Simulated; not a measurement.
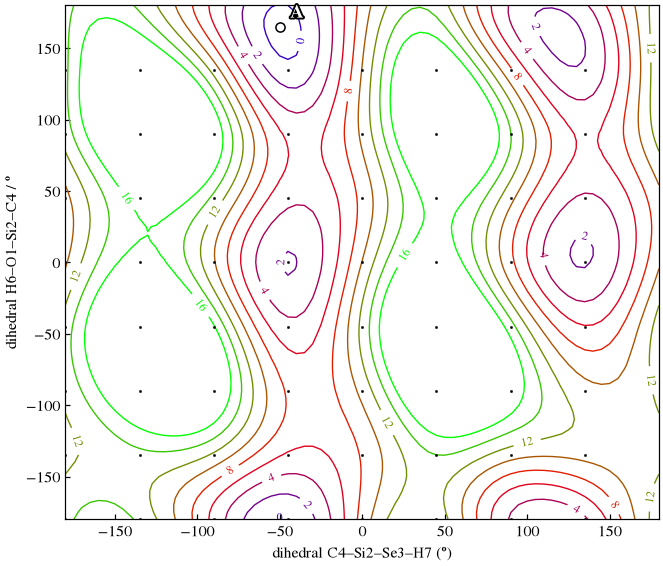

CH5NOSeSi, SMILES O[Si]1([SeH])CN1. 
- Coordinates scanned: (1) dihedral C4–Si2–Se3–H7; (2) dihedral H6–O1–Si2–C4.
- Nothing is relaxed (all other coordinates rigid).
- Grid: 8 × 8 points.
- Points are written as (first, second).
- Energies: kJ/mol, counted from the lowest grid point.
- Level of theory: RKS PBE0-D4/def2-SVP.

The picture shows contour lines labelled in kJ/mol (none above 16), dots at the grid points, the point A. Between grid points the surface is interpolated.

### What is the easiest way out of the well at A, and how high is the barrier?

The easiest path leads from the well at about (−50°, 165°) to the well at (−45°, 0°), about 2.6 kJ/mol higher (on a rigid scan; wells that are mirror images or exchange like atoms can differ by this much). Its highest point lies about 6.3 kJ/mol above the bottom of the first well on the interpolated surface, at about (−35°, 80°). Seen from the upper well the barrier is about 3.7 kJ/mol. The start is the relaxed structure and all else is held, so a fully relaxed path at this level can only be lower.

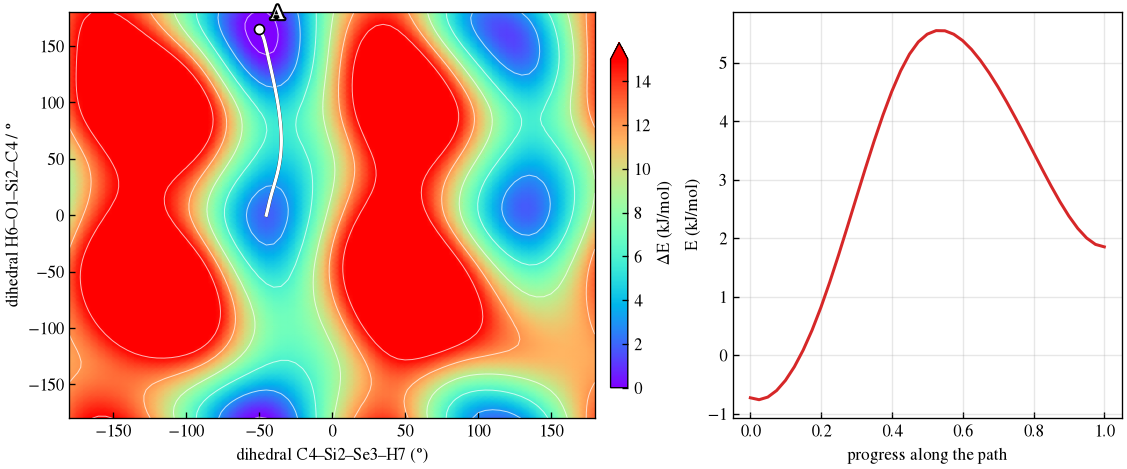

In the figure: a smooth colour map with a few white contour lines, a line along the lowest path, one colour for all values above the top of the scale, the energy along the path at the right. Between grid points the surface is interpolated.

The run behind this (10 atoms in its input) took 9.5 min (wall time) on one thread of Arm Neoverse V2. Command: `dft run input.yaml --threads 1 --pin off --max-ram 2560MiB --backend cpu --events-out ev --progress --plain --runs-dir out`. The host was shared, so the time is rough. The program was a development build.
